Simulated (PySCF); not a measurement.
```xyz
17

Pt    0.1584    0.0947   -0.4961
C     1.3861    0.3594    1.3842
C     1.0072   -1.0434    1.4537
C    -0.3787   -1.1053    1.5733
C    -0.8838    0.2522    1.5559
C     0.2213    1.1490    1.5769
H     2.4079    0.7316    1.3221
H     1.6915   -1.8866    1.3777
H    -0.9849   -2.0093    1.6009
H    -1.9292    0.5359    1.6753
H     0.1766    2.2349    1.6302
C     1.5212    0.0893   -1.8907
N     2.3298    0.0870   -2.7298
P    -1.3528    0.1196   -2.1232
H    -2.1903   -1.0129   -2.3076
H    -0.8534    0.2786   -3.4362
H    -2.3553    1.1248   -2.1062
```

Geometry: PBE0-D3(BJ)/def2-SVP; core potentials replace the inner electrons of Pt.

The calculation used B3LYP/def2-SVPD, SCF density, gas phase, scalar-relativistic core potentials on the heavy atoms in PySCF 2.14.0.

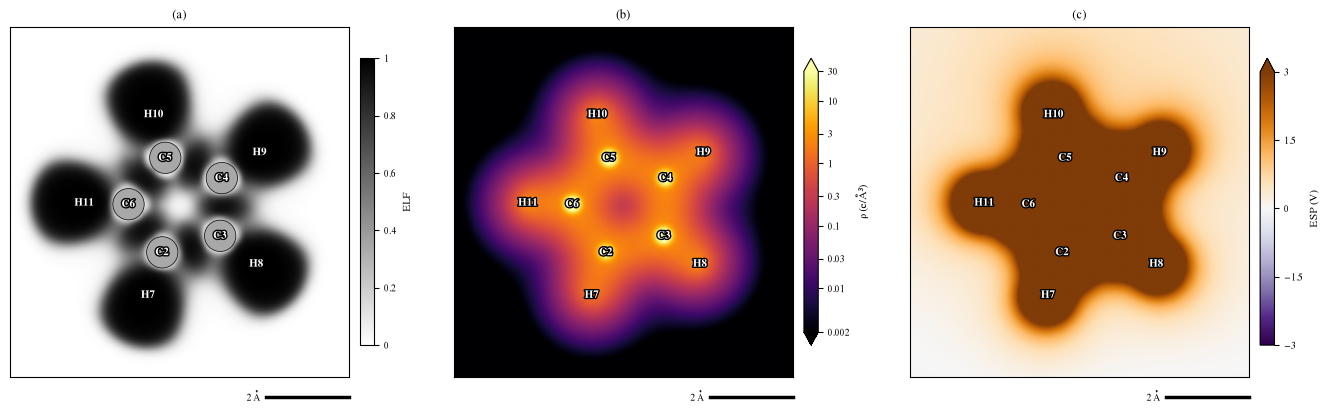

C6H8NPPt (PtCp(CN)(PH3)). (a) ELF; (b) electron density; (c) electrostatic potential on the plane of atoms C5, C6 and H11. Grey discs cover the atomic cores in the ELF map.

Interpret the plot.

Answer. Atoms in the plane: C and H. C–C (1.39 Å): the density is about 2.1 e/Å³ at the midpoint; the ELF peaks at about 0.95 between the atoms (localised, covalent bonding). C–H (1.09 Å): ρ at the midpoint is about 2 e/Å³; the ELF climbs to about 1 towards the hydrogen, as it does in any bond to H (an ordinary covalent bond to hydrogen). C–C (1.45 Å): ρ is about 1.9 e/Å³ halfway; the ELF peaks at about 0.95 between the atoms, as expected for localised, covalent bonding. The potential has no marked negative region in this plane.

Timing: the TDDFT B3LYP/def2-SVPD run behind this (17 atoms in its input) took 4.3 min (wall time) on one thread of Intel Xeon at 2.5 GHz, with a peak memory of 1.3 GiB. The host was shared, so the time is rough.
